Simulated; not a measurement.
# Scatterers in a linear Ru-Rb chain, part 5 of 5

Aim: how strongly do single defects scatter electrons in this chain?

DFT PBE, plane waves, PAW; relaxation of a chain's period (the session's first sound run).

So far, conductance of the junction (G₀): step 5 (the open system, 13 atoms, defect F placed at the side …) 0.00487.

## (6) Transmission between the leads, 12 atoms, defect one atom moved sideways, not relaxed

Level of this step: DFT PBE, plane waves, PAW; transmission of a junction in a chain.

System of this step: linear Ru-Rb chain, one atom moved sideways, not relaxed. The cell holds 12 atoms: 6 Ru and 6 Rb. Its edges and angles: a = 7.500 Å, b = 7.500 Å, c = 40.173 Å, α = 90.0°, β = 90.0°, γ = 90.0°. Vacuum lies along a and b. The structure's axis is c.

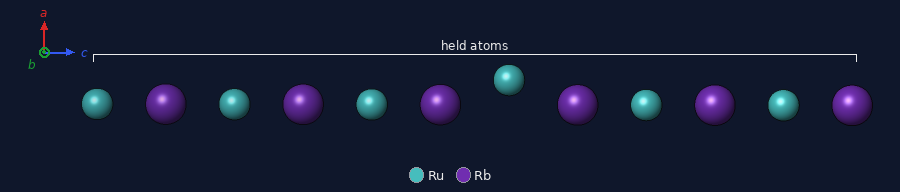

The cell of this step (ruthenium teal, rubidium purple).

The transmission is computed for this geometry in the same way.

The input, input.yaml:

```yaml
crystal:
  lattice:
    - [7.5, 0.0, 0.0]
    - [0.0, 7.5, 0.0]
    - [0.0, 0.0, 40.1733240808]
  atoms:
    - { symbol: Ru, position: [0.5, 0.5, 0.0], spin: 2.78 }
    - { symbol: Rb, position: [0.5, 0.5, 0.083333333] }
    - { symbol: Ru, position: [0.5, 0.5, 0.166666667], spin: 2.78 }
    - { symbol: Rb, position: [0.5, 0.5, 0.25] }
    - { symbol: Ru, position: [0.5, 0.5, 0.333333333], spin: 2.78 }
    - { symbol: Rb, position: [0.5, 0.5, 0.416666667] }
    - { symbol: Ru, position: [0.66, 0.5, 0.5], spin: 2.78 }
    - { symbol: Rb, position: [0.5, 0.5, 0.583333333] }
    - { symbol: Ru, position: [0.5, 0.5, 0.666666667], spin: 2.78 }
    - { symbol: Rb, position: [0.5, 0.5, 0.75] }
    - { symbol: Ru, position: [0.5, 0.5, 0.833333333], spin: 2.78 }
    - { symbol: Rb, position: [0.5, 0.5, 0.916666667] }
magnetization:
  spin_polarized: true
kpoints:
  mp_grid: { grid: [1, 1, 3] }
scf:
  occupations: { method: fermi_dirac, width: 0.05 }
hamiltonian:
  xc: pbe
output:
  transmission:
    e_range: [-2, 2]
    de: 0.035
    kmesh: [1, 1]
    reduced_basis: true
    leads: [[10, 0]]
  dos: { projected: true, e_range: [-4, 3] }
  write_potential: true
  write_density: true
  volumetric_format: npy
```

Command:

```
$ dft run input.yaml --threads 4 --pin off --max-ram 8192MiB --backend cpu --events-out ev --progress --plain --runs-dir out
```

Numbers of over 12 decimals in the logs are rounded to 6 here.

Log:

```text
[...]
Crystal: 12 atoms, lattice volume = 2259.749 Å³
Basis set: ecut = 420 eV, 44199 PW (Γ)
Bands: 101, of which v1, the nominal top of the filled ones, is band 75 counted from 1 (74 counted from 0)
Symmetry: 4 space group operations
[...]
k-points: 2 of 3
[...]
Starting moments: Σ|m| = 16.68 μB on 6 of 12 sites
[...]
SCF iter   1: F=—  HF=-54842.271961 eV  |F-HF|=—  |Δ(HF+E_count)|=         —  Δρ=1.14e-2 (↑4.42e-3 ↓1.14e-2)  dr2=7.30e0  dr2_m=6.79e-1  M=18.000 μB ∫|m|=18.207 μB  β_m=0.30  ethr=3.10e-3  ⟨swp⟩=11.2  Hψ=2010  notcnv=0
[...]
SCF iter  42: F=-54843.297966 eV  HF=-54843.297966 eV  |F-HF|=1.17e-8  |Δ(HF+E_count)|=   5.09e-9  Δρ=4.39e-7 (↑2.66e-7 ↓4.39e-7)  dr2=1.67e-8  dr2_m=1.10e-9  M=18.000 μB ∫|m|=18.872 μB  ethr=6.67e-11  ⟨swp⟩=11.2  Hψ=1741  notcnv=0
SCF 1 converged in 42 iterations: F = -54843.297966 eV  dr2 = 1.67e-8
[...]
transmission: 102 of 612 steps passed
transmission: 153 of 612 steps passed
[...]
transmission: 612 of 612 steps passed
Symmetry: 2 space group operations
[...]
SCF iter  16: F=-54843.328062 eV  HF=-54843.328062 eV  |F-HF|=1.50e-9  |Δ(HF+E_count)|=  5.82e-11  Δρ=6.15e-7 (↑6.15e-7 ↓5.05e-7)  dr2=3.89e-9  dr2_m=5.39e-9  M=18.000 μB ∫|m|=18.870 μB  ethr=2.49e-12  ⟨swp⟩=1.0  Hψ=1516  notcnv=0
SCF 2 converged in 16 iterations: F = -54843.328062 eV  dr2 = 3.89e-9
[...]
SCF iter   2: F=-54843.328062 eV  HF=-54843.328062 eV  |F-HF|=3.95e-9  |Δ(HF+E_count)|=   1.81e-9  Δρ=5.92e-7 (↑4.30e-7 ↓5.92e-7)  dr2=1.15e-9  dr2_m=5.08e-9  M=18.000 μB ∫|m|=18.870 μB  ethr=2.63e-12  ⟨swp⟩=8.2  Hψ=1100  notcnv=0
SCF 3 converged in 2 iterations: F = -54843.328062 eV  dr2 = 1.15e-9
transmission: 102 of 612 steps passed
transmission: 153 of 612 steps passed
[...]
transmission: 612 of 612 steps passed
[...]
at 10 of the mixer's solves, all of them in the SCFs whose states led to this one, it left a direction of its history that read negative out of its fit and stepped the other way along it
Second SCF, for the conductance: iteration 1, dr2 2.777e-3 eV
Second SCF, for the conductance: iteration 2, dr2 3.644e-4 eV
Second SCF, for the conductance: iteration 3, dr2 1.039e-4 eV
Second SCF, for the conductance: iteration 4, dr2 2.305e-5 eV
Second SCF, for the conductance: iteration 5, dr2 2.059e-5 eV
Second SCF, for the conductance: iteration 6, dr2 3.804e-6 eV
Second SCF, for the conductance: iteration 7, dr2 1.516e-6 eV
Second SCF, for the conductance: iteration 8, dr2 4.925e-7 eV
Second SCF, for the conductance: iteration 9, dr2 9.091e-8 eV
transmission: 102 of 612 steps passed
transmission: 153 of 612 steps passed
[...]
transmission: 612 of 612 steps passed
SCF converged after 2 iterations
[...]
Magnetization: 18.0000 μB (84.0000 up, 66.0000 down)
Absolute magnetization: 18.8695 μB (∫|ρ↑−ρ↓|, with the PAW one-centre terms)
[...]
Per-site moments (μB) at R_I (Å): [(2.775162, 1.380958), (-0.00705222, 1.380958), (2.774774, 1.380958), (-0.00718723, 1.380958), (2.770490, 1.380958), (-0.00649623, 1.380958), (2.867807, 1.466994), (-0.00649623, 1.380958), (2.770490, 1.380958), (-0.00718723, 1.380958), (2.774774, 1.380958), (-0.00705222, 1.380958)]
Free energy (F): -54843.328062 eV
[...]
Internal energy: -54843.294699 eV  (E = F + TS)
E sigma→0 (E₀):  -54843.311381 eV
Entropy (-TS):   -0.033364 eV (-2.780 meV/atom)
Fermi energy:    -1.162891 eV
[...]
--- Band table (eV) ---
  k-point 0 ↑: bands = [... 71 lower, -2.6579, -2.6490, -2.6472, -2.6396, -2.6387, -2.5814, -2.5637, -2.5083, ... 22 higher]
  k-point 1 ↑: bands = [... 71 lower, -2.6584, -2.6496, -2.6467, -2.6394, -2.6389, -2.5814, -2.5609, -2.5131, ... 22 higher]
  k-point 0 ↓: bands = [... 71 lower, -0.8914, -0.8883, -0.8874, -0.8791, -0.8775, -0.8760, -0.8759, -0.8415, ... 22 higher]
  k-point 1 ↓: bands = [... 71 lower, -0.8926, -0.8882, -0.8875, -0.8791, -0.8761, -0.8759, -0.8738, -0.8490, ... 22 higher]
--- Transmission ---
  basis      : 497 plane waves across, 51 finite elements along
  points     : 1, standing for a mesh of 1 x 1
[...]
crystal 0  : Rb1Ru1, at the sites [10, 0], period 6.6956 Å, over 36.83 Å; its Hamiltonian steps by up to 1.4 meV
[...]
filled         : 7.9 meV over the level at which it is neutral
    channels       : 0.000000e0 up, 0.000000e0 down
[...]
slowest decay  : 0.0809 /Å at (0.0000, 0.0000)
  junction   : crystal 0 to crystal 0, 1.67 to 35.15 Å
    transmission   : 0.000000e0 up, 0.000000e0 down
[...]
conductance    : 2.2272e11 S/m² at 300 K (2.2625e11 on every other energy)
[...]
resistance     : 1.1786e0 Ω µm² beyond half of each lead's own
```

It took 25 min on 4 threads of Arm Neoverse V1, shared host; peak memory 4.1 GiB.

This step gave:

- energy at zero smearing: -54843.3114 eV
- total moment: 18.00 μB
- absolute moment: 18.87 μB
- step of the lead's Hamiltonian: 1.4 meV
- slowest decay in the lead at the energy nearest the Fermi level: 0.0809 Å⁻¹
- conductance of the junction: 0.001617 G₀

Transmission against energy, zero at the Fermi level:

| energy (eV) | spin up | spin down |
| --- | --- | --- |
| -2.0000 | 0 | 0 |
| -1.7550 | 0 | 0 |
| -1.5100 | 0 | 0 |
| -1.4050 | 0.950 | 0 |
| -1.2650 | 0.143 | 0 |
| -0.9850 | 0.874 | 0.0671 |
| -0.8800 | 0.906 | 0.432 |
| -0.7400 | 0 | 0.754 |
| -0.4950 | 0 | 0.971 |
| -0.4250 | 0 | 1.000 |
| -0.2500 | 0 | 0.927 |
| -0.1800 | 0 | 0.948 |
| -0.0050 | 0 | 0 |
| 0.2400 | 0 | 0.0103 |
| 0.4850 | 0 | 0 |
| 0.7650 | 0 | 0 |
| 1.0100 | 0.978 | 0.897 |
| 1.2550 | 0.997 | 0.985 |
| 1.5000 | 1.000 | 0.997 |
| 1.7450 | 0.994 | 1.000 |

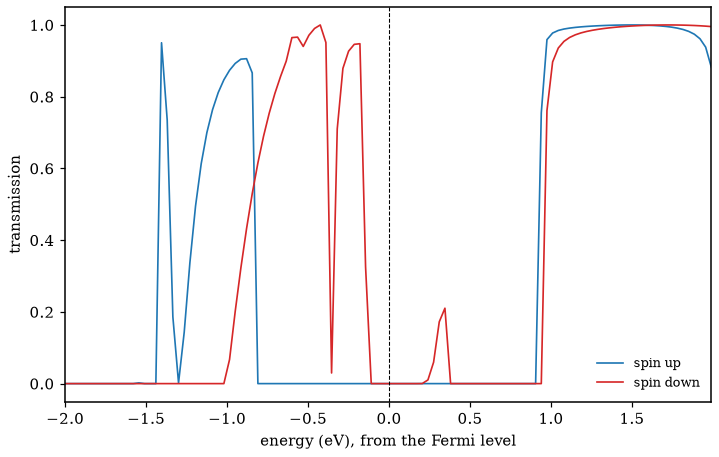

Transmission, plotted against energy.

Table of open channels of the lead by energy, zero at the Fermi level:

| energy (eV) | spin up | spin down |
| --- | --- | --- |
| -1.510 | 0 | 0 |
| -0.985 | 1 | 1 |
| -0.495 | 0 | 1 |
| -0.005 | 0 | 0 |
| 0.485 | 0 | 0 |
| 1.010 | 1 | 1 |
| 1.500 | 1 | 1 |

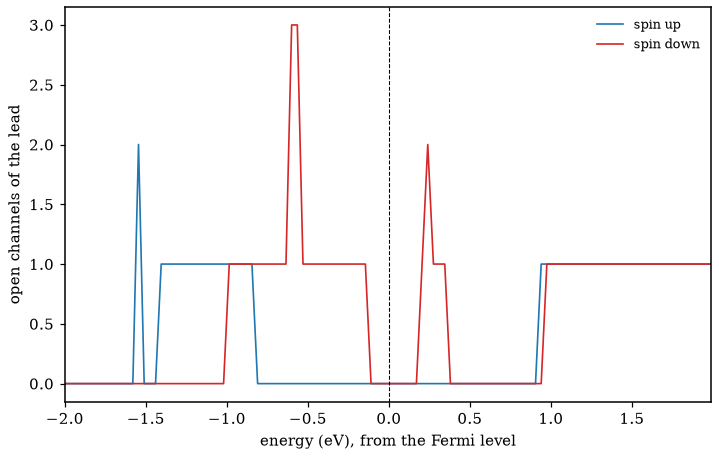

Open channels of the lead, plotted against energy.

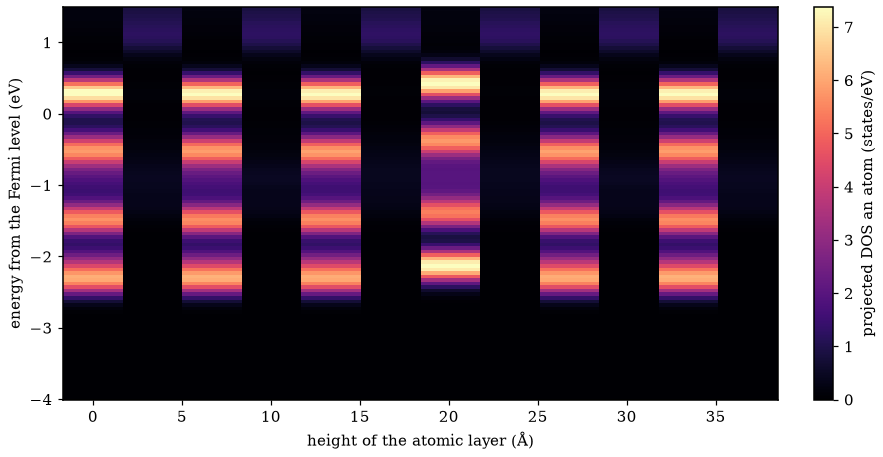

Projected DOS an atom over height of the atomic layer and energy from the Fermi level. Layers: Ru Rb Ru Rb Ru Rb Ru Rb Ru Rb Ru Rb (hydrogen named only where alone); broadened by a Gaussian of 0.15 eV, since few k-points sample the long cell.

Site moment by atom:

| atom | site moment (μB) |
| --- | --- |
| Ru1 | 2.78 |
| Rb2 | -0.01 |
| Ru3 | 2.77 |
| Rb4 | -0.01 |
| Ru5 | 2.77 |
| Rb6 | -0.01 |
| Ru7 | 2.87 |
| Rb8 | -0.01 |
| Ru9 | 2.77 |
| Rb10 | -0.01 |
| Ru11 | 2.77 |
| Rb12 | -0.01 |

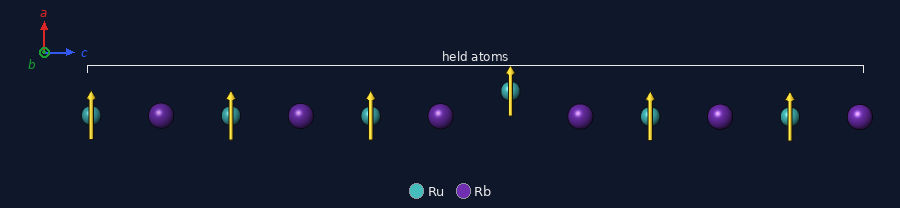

Site moment as arrows, the longest 2.87 μB. Up and down stand for the sign. Arrows give size and sign along the axis of quantisation, drawn up and down the page.

The conductance is 0.00162 G₀, with 0 spin-up and 0 spin-down channels open in the lead; the transmission at the nearest energy alone would give 0 G₀, so T(E) varies within the thermal window. The lead's Hamiltonian steps by 1.4 meV, which the program lets pass, though it counts in the error estimate. The largest term of the program's error estimate is 35 %.

## (7) Relaxation of the scattering region, 12 atoms

This step: DFT PBE, plane waves, PAW; relaxation of a junction in a chain, ends held.

System of this step: linear Ru-Rb chain, one Ru replaced by N. The cell holds 12 atoms: 5 Ru, 6 Rb and 1 N. Its edges and angles: a = 7.500 Å, b = 7.500 Å, c = 38.823 Å, α = 90.0°, β = 90.0°, γ = 90.0°. Vacuum lies along a and b. The structure's axis is c.

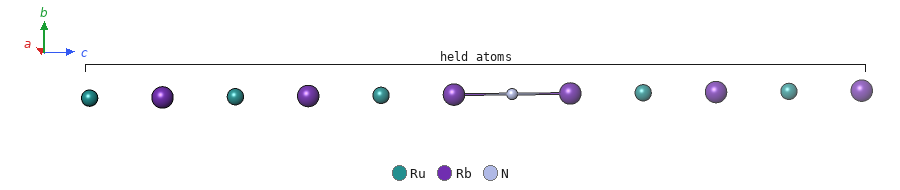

The cell of this step (ruthenium teal, rubidium purple, nitrogen light blue).

0 atom at the defect is free to relax, while 12 are held, a defect atom among them, so that the ends still repeat as a lead.

The input, input.yaml:

```yaml
crystal:
  lattice:
    - [7.5, 0.0, 0.0]
    - [0.0, 7.5, 0.0]
    - [0.0, 0.0, 38.8233240808]
  atoms:
    - { symbol: Ru, position: [0.5, 0.5, 0.0], spin: 2.78 }
    - { symbol: Rb, position: [0.5, 0.5, 0.086231076] }
    - { symbol: Ru, position: [0.5, 0.5, 0.172462152], spin: 2.78 }
    - { symbol: Rb, position: [0.5, 0.5, 0.258693228] }
    - { symbol: Ru, position: [0.5, 0.5, 0.344924304], spin: 2.78 }
    - { symbol: Rb, position: [0.5, 0.5, 0.43115538] }
    - { symbol: "N", position: [0.5, 0.5, 0.5] }
    - { symbol: Rb, position: [0.5, 0.5, 0.56884462] }
    - { symbol: Ru, position: [0.5, 0.5, 0.655075696], spin: 2.78 }
    - { symbol: Rb, position: [0.5, 0.5, 0.741306772] }
    - { symbol: Ru, position: [0.5, 0.5, 0.827537848], spin: 2.78 }
    - { symbol: Rb, position: [0.5, 0.5, 0.913768924] }
magnetization:
  spin_polarized: true
kpoints:
  mp_grid: { grid: [1, 1, 2] }
scf:
  occupations: { method: fermi_dirac, width: 0.05 }
hamiltonian:
  xc: pbe
relax:
  constraints: [{ sites: [0, 1, 2, 3, 4, 5, 6, 7, 8, 9, 10, 11] }]
  f_tol: 0.03
  max_steps: 40
```

Log:

```text
Error: invalid value for `relax.constraints`: every degree of freedom is frozen — there is nothing to relax (a `cell:` block would make this a fixed-fractional-coordinate cell relaxation)
```

It took 0.06 s on 4 threads; peak memory 0.084 GiB.

The input was rejected at the start.

The program's message: “Error: invalid value for `relax.constraints`: every degree of freedom is frozen — there is nothing to relax (a `cell:` block would make this a fixed-fractional-coordinate cell relaxation)”

## (8) A varied input

This step: DFT PBE, plane waves, PAW; transmission of a junction in a chain; changed: output.transmission.leads = [[0, 16]], scf.max_iter = 100.

System of this step: linear Ru-Rb chain, F placed at the side, bridge site. The cell holds 13 atoms: 6 Ru, 6 Rb and 1 F. Cell: a = 7.500 Å, b = 7.500 Å, c = 40.173 Å, α = 90.0°, β = 90.0°, γ = 90.0°. Regions: held atoms, 12 atoms (6 Ru and 6 Rb); free atoms, 1 atom (1 F). Vacuum lies along a and b. The structure's axis is c.

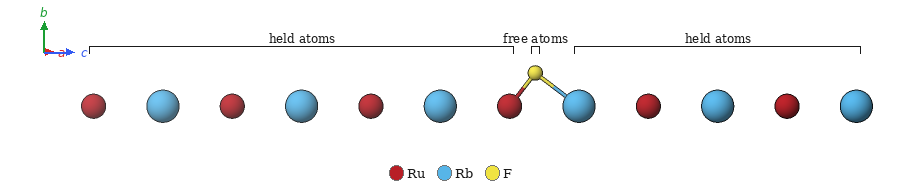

The cell of this step (ruthenium red, rubidium blue, fluorine yellow).

The input of the transmission run (F placed at the side, bridge site) is made doubtful on purpose. The ELF is not written this time.

The input, input.yaml:

```yaml
crystal:
  lattice:
    - [7.5, 0.0, 0.0]
    - [0.0, 7.5, 0.0]
    - [0.0, 0.0, 40.1733240808]
  atoms:
    - { symbol: Ru, position: [0.5, 0.5, 0.0], spin: 2.78 }
    - { symbol: Rb, position: [0.5, 0.5, 0.083333333] }
    - { symbol: Ru, position: [0.5, 0.5, 0.166666667], spin: 2.78 }
    - { symbol: Rb, position: [0.5, 0.5, 0.25] }
    - { symbol: Ru, position: [0.5, 0.5, 0.333333333], spin: 2.78 }
    - { symbol: Rb, position: [0.5, 0.5, 0.416666667] }
    - { symbol: Ru, position: [0.5, 0.5, 0.5], spin: 2.78 }
    - { symbol: Rb, position: [0.5, 0.5, 0.583333333] }
    - { symbol: Ru, position: [0.5, 0.5, 0.666666667], spin: 2.78 }
    - { symbol: Rb, position: [0.5, 0.5, 0.75] }
    - { symbol: Ru, position: [0.5, 0.5, 0.833333333], spin: 2.78 }
    - { symbol: Rb, position: [0.5, 0.5, 0.916666667] }
    - { symbol: F, position: [0.5, 0.7114410609, 0.5308005162], spin: 0.17 }
magnetization:
  spin_polarized: true
kpoints:
  mp_grid: { grid: [1, 1, 3] }
scf:
  occupations: { method: fermi_dirac, width: 0.05 }
  max_iter: 100
hamiltonian:
  xc: pbe
output:
  transmission:
    e_range: [-2, 2]
    de: 0.035
    kmesh: [1, 1]
    reduced_basis: true
    leads: [[0, 16]]
  dos: { projected: true, e_range: [-4, 3] }
  write_potential: true
  write_density: true
  volumetric_format: npy
```

Log:

```text
Error: inconsistent input (output.transmission.leads, crystal): the lead [0, 16] names a site that the cell does not have: it has 13, counted from 0.
List the leads and leave barriers out. Name each by two sites of one ion a step apart, counted from 0. A search, which can't tell a lead from a barrier or a film with its gap, finds:
  [11, 1]  Ru1Rb1, period 6.6956 Å from a height of 38.50 Å
```

Elapsed: 0.06 s, on 4 threads; peak memory 0.083 GiB.

The input was rejected at the start.

The program's message: “Error: inconsistent input (output.transmission.leads, crystal): the lead [0, 16] names a site that the cell does not have: it has 13, counted from 0.”

The change that led to it: output.transmission.leads = [[0, 16]].

## (9) Outcome

- conductance of the perfect wire: 0.00275 G₀
- conductance, F placed at the side, bridge site: 0.00487 G₀ (one error term of 270 %, so a rough value at best)
- conductance, one atom moved sideways, not relaxed: 0.00162 G₀

Summed over the computed window, 34 % of the lead's open channels pass the defect; the conductance at 300 K is 0.00487 G₀. Transport is coherent and elastic here: the atoms are frozen, so scattering by vibrations plays no part. In 2 junction runs the lead taken from the cell conducts 0.00219 G₀ to 0.0117 G₀ against 0.00275 G₀ for the perfect chain's own run, a sign of another magnetic state or a shifted level there. Adsorbates are named by the site where they were placed; the distances after each relaxation show where they ended. No search over magnetic orders was made; another may lie lower. In 1 run the program finds the step of the lead's Hamiltonian too large, so longer leads may change the transmission. One term of the program's error estimate for a conductance, of a junction or of the perfect wire, reaches 270 % in this session. The adsorbed F moved by 0.9 Å in the relaxation, so the site named is where it was put. The second SCF at the leads' temperature was given up in a run, so its level rests on the typed smearing.

[Logs are printed without paths, hosts, clocks, repeated set-up lines and the standing remarks that a program may print on its own settings, such as how far it seeks lower states.]

[Hosts, paths, dates, database ids (printed as entryN), source tags and the programs' standing remarks are cut or masked in the printed files.]
